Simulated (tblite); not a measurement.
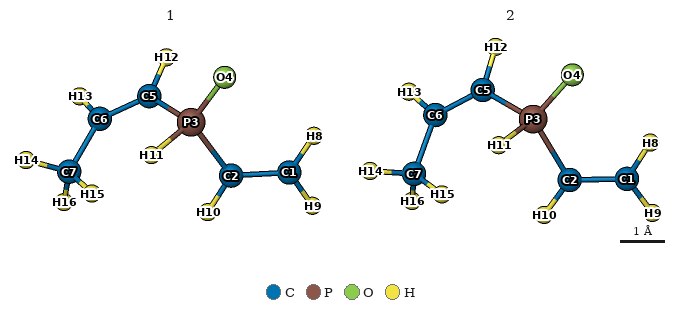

Two geometries of C5H9OP, drawn at one scale. One is the start of a relaxation, the other its converged end. Style: ball-and-stick. Shown from a free direction.

Level of theory: GFN2-xTB geometry optimisation, gas phase (tblite 0.8.0). 

### Which one is relaxed?

Structure 2 is the relaxed one. O4 moves most after the best rigid fit: 0.41 Å. By element the largest moves are O 0.41 Å, H 0.39 Å, C 0.21 Å, P 0.16 Å. Some distances before and after: P3–O4 1.501 → 1.463 Å, C2–P3 1.781 → 1.812 Å, C1–C2 1.352 → 1.322 Å, C5–C6 1.352 → 1.326 Å. Among the angles between lasting bonds that change: C2–P3–C5 97.2° → 107.4°, C1–C2–P3 122.7° → 118.0°, C6–C5–H12 117.6° → 121.4°. The energy falls by 5.47 kcal/mol in 77 geometry steps.

Time and hardware: the GFN2-xTB geometry optimisation behind this (16 atoms in its input) took 0.37 s of wall time on one thread of Arm Neoverse V2, with a peak memory of 0.18 GiB. The host was shared with other jobs, which can slow a run.
